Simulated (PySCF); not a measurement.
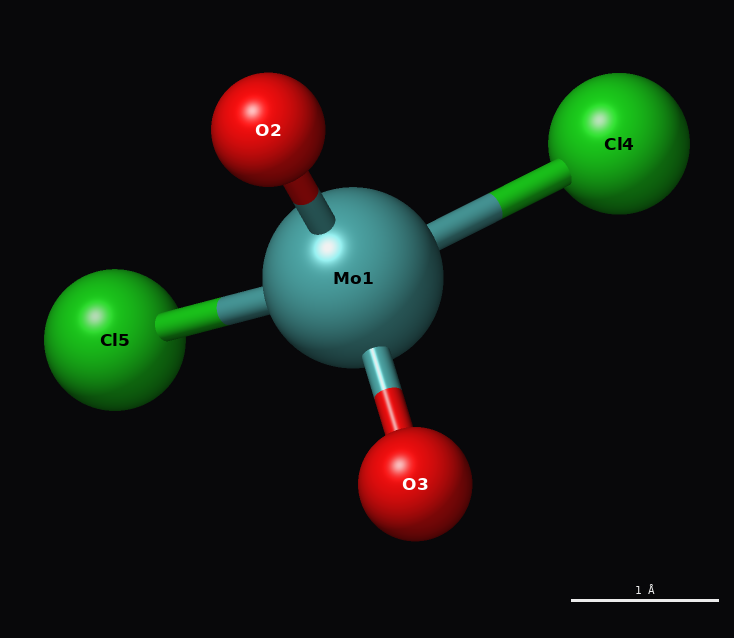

Atoms carry their numbers in the input. Charge 0, singlet. Computed geometry: PBE0-D3(BJ)/def2-SVP optimisation. No frequency run is at hand to confirm it as a minimum.

What are the angles O2–Mo1–O3, O2–Mo1–Cl4, Cl4–Mo1–Cl5?

```
      angle  degrees
  O2–Mo1–O3    106.5
 O2–Mo1–Cl4    109.8
Cl4–Mo1–Cl5    112.0
```

The PBE0-D3(BJ)/def2-SVP geometry optimisation behind this (5 atoms in its input) took 51 s on one thread (processor not recorded).
